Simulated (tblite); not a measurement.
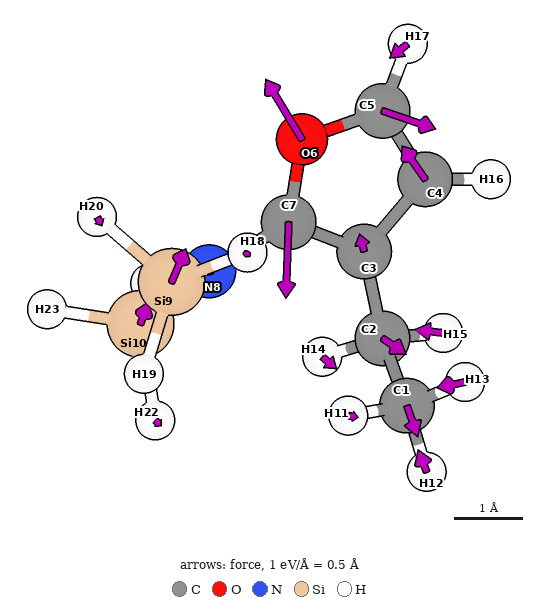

Starting geometry of C$_{6}$H$_{13}$NOSi$_{2}$ with the computed forces as purple arrows. A ball-and-stick model, seen at a tilt.

Method: GFN2-xTB geometry optimisation, gas phase (tblite). 

> What follows when this structure is relaxed?

It isn't relaxed: the largest force vector, on O atoms, is 2.50 eV/Å. The final displacements have little in common with the starting forces (cosine between the two patterns 0.08). After 172 geometry steps the energy has fallen by 51.8 kJ/mol. The atom that moves furthest after the best rigid fit is an H atom (1.39 Å). By element the largest moves are H 1.39 Å, Si 0.70 Å, O 0.45 Å, C 0.43 Å, N 0.17 Å. Near-neighbour distances that change, for instance: O–Si 3.296 → 2.630 Å, N–Si 1.807 → 1.758 Å, C–N 1.419 → 1.373 Å, C–O 1.307 → 1.353 Å. Among the angles between lasting bonds that change: Si–N–Si 116.0° → 126.0°, O–C–N 123.7° → 114.3°, C–N–Si 119.3° → 111.1°. Among other motions, torsion angles change about C–N by about 30°, N–Si by about 30°, N–Si by about 30°.

The GFN2-xTB geometry optimisation behind this (23 atoms in its input) needed 3.3 s of wall time on one thread of Arm Neoverse N1, with a peak memory of 0.18 GiB. The host was shared with other jobs.
